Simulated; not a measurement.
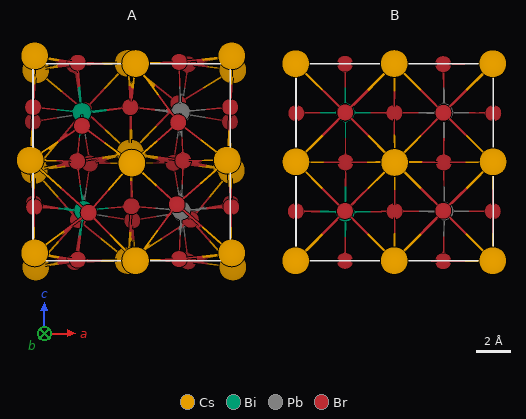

Two geometries of a defect cell of composition Cs$_{8}$Bi$_{2}$Pb$_{6}$Br$_{24}$, drawn at one scale. One is the start of a relaxation, the other its converged end. Style: ball-and-stick. Shown: the cell of the calculation, along the b axis.

Level of theory: DFT, PBEsol, PAW, plane waves. Set-up: plane-wave cutoff 420 eV; k-point mesh 1 × 1 × 1; mesh shifted by (0.25, 0.25, 0.25); no spin polarisation; atoms relaxed in a fixed cell; force threshold 0.03 eV/Å; at most 80 steps.

> Which of the two is the end point?

Structure A is the relaxed one. The atoms of the start lie slightly off their symmetric places, so part of the fall in energy undoes that. After 19 geometry steps the energy has fallen by 0.876 eV per cell of the calculation. The largest force component goes from 0.37 to 0.013 eV/Å. The atom that moves furthest is a Br atom (0.80 Å along −c). By element the largest moves are Br 0.80 Å, Cs 0.67 Å, Bi 0.21 Å, Pb 0.12 Å. The cell doesn't change. Some distances before and after: Br–Cs 4.188 → 5.389 Å, Br–Cs 4.154 → 5.295 Å, Br–Cs 4.167 → 5.241 Å, Br–Cs 4.141 → 5.158 Å. Bond angles that change, for instance: Bi–Br–Pb 179.3° → 150.4°, Pb–Br–Pb 179.5° → 151.0°, Pb–Br–Pb 178.2° → 153.2°.

The PBEsol relaxation behind this (40 atoms in its input) took 25 s of wall time on one NVIDIA H100 GPU, with 4 threads of AMD EPYC 7R13. The command was `dft run in.yaml --threads 4 --pin off --max-ram 38950MiB --runs-dir r --events-out ev --progress --plain --backend cuda --devices 0, --max-vram 37GiB`. The host was shared with other jobs. The program was a development build.
